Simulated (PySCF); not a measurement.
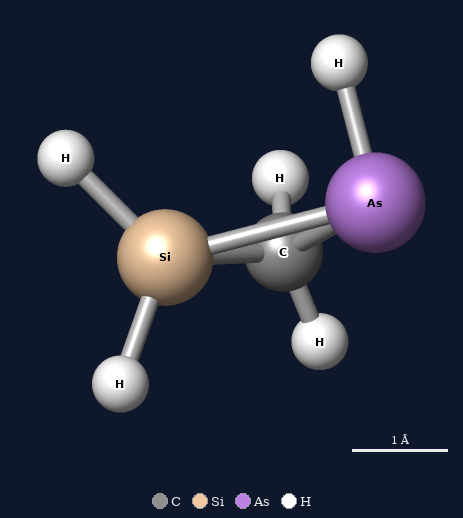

**Figure 1.** The structure as given in the input (ball-and-stick view, seen at a tilt). Bond lengths as drawn: As–C 2.05 Å, As–H 1.53 Å, As–Si 2.32 Å, C–H 1.08 to 1.09 Å, C–Si 1.84 Å and H–Si 1.48 Å.

Run report: CH5AsSi, single-point calculation

The run: single-point calculation of CH5AsSi, SMILES C1[SiH2][AsH]1. Method and program: RPA (PBE)/def2-SVP, RKS (PySCF 2.14.0).

The geometry comes from this level: PBE0-D4/def2-TZVP.

The input (input.py)
```python
from pyscf import gto, dft
from pyscf.gw.rpa import RPA

mol = gto.M(
    atom='''
C       -0.770300       0.017900      -0.576000
Si       0.707800       0.663100       0.315700
As      -0.538100      -1.122700       1.107200
H       -0.667200      -0.524000      -1.509300
H       -1.690700       0.591800      -0.522300
H        0.581300       1.973900       0.990500
H        2.040800       0.422300      -0.277100
H        0.428400      -2.079400       0.415600
''',
    basis='def2-svp',
    verbose=3,
    charge=0,
    max_memory=1860,
)

myscf = dft.RKS(mol, xc='pbe')
myscf.conv_tol = 1e-10
myscf.grids.level = 5
myscf.kernel()
if not myscf.converged:
    myscf = myscf.newton().run(myscf.mo_coeff, myscf.mo_occ)

rpa = RPA(myscf, frozen=15)
rpa.kernel()
e_exx = myscf.to_hf().energy_tot(myscf.make_rdm1())
e_tot = e_exx + rpa.e_corr
print(f'total energy: {e_tot:.8f} hartree')
```

Run as:
```bash
OMP_NUM_THREADS=1 python input.py
```

What the program printed
```
converged SCF energy = -2565.51129246085
E(RPA) = -2564.91371557403  E_corr = -0.780493585936275  E_hf = -2564.13322198809
total energy: -2564.22428407 hartree
```

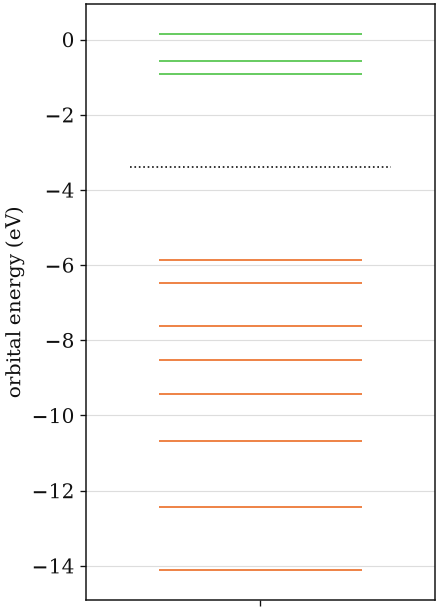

**Figure 2.** Orbital energies near the frontier (SCF reference); the dotted line parts filled from empty levels, and levels within 0.02 eV of each other stand side by side. Highest filled −5.88 eV, lowest empty −0.90 eV, 4.98 eV apart.

Key numbers

```tsv
quantity	value
outcome	converged
total energy	−2564.224284 hartree
SCF energy	−2565.511292 hartree
correlation energy	−0.780494 hartree
basis functions	89
HOMO of the SCF reference	−5.88 eV
LUMO of the SCF reference	−0.90 eV
hardware	1 thread of Intel Xeon @ 2.70GHz, 189 GiB of memory available, shared host
wall time	18 s
peak memory	0.46 GiB
```
